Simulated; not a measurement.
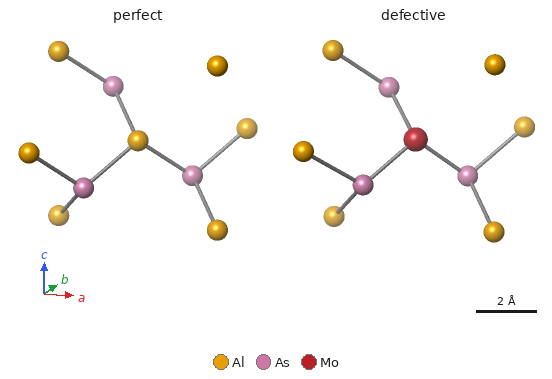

Left: perfect AlAs. Right: the same region with one point defect, after relaxing the atoms in a supercell of 64 sites. The picture is a ball-and-stick view of the atoms within 4.6 Å of one point, in a slice 3.4 Å thick across the line of sight, seen slightly off an axis.

All numbers below come from DFT, PBEsol, PAW, plane waves. Settings: plane-wave cutoff 420 eV; k-point mesh 1 × 1 × 1; mesh shifted by (0.25, 0.25, 0.25); no spin polarisation. Fermi-Dirac smearing of 0.01 eV. A uniform background neutralises the charged cell. The axes drawn are those of the host's conventional cell.

What kind of defect was made?

Answer. An aluminium atom is replaced by molybdenum.

The charge state of the cell is +3.

How does the lattice respond?

Answer. In the host the Al atom has 4 As at 2.46 Å; the Mo atom ends with 4 As at 2.37 to 2.41 Å. Of the host's atoms, an arsenic atom moves furthest from its site, by 0.16 Å. The Mo atom itself moves 0.07 Å from where it was put.

Limits of the set-up: the cell is charged, on a uniform background, and energies carry no finite-size correction.

Cost: the PBEsol relaxation behind this (64 atoms in its input) took 4.3 s of wall time on one NVIDIA GB200 GPU, with 8 threads of Arm Neoverse V2. Launch command: `dft run in.yaml --threads 8 --pin off --max-ram 118750MiB --runs-dir r --events-out ev --progress --plain --backend cuda --devices 0, --max-vram 170GiB`. The machine was shared with other jobs. The program was a development build.
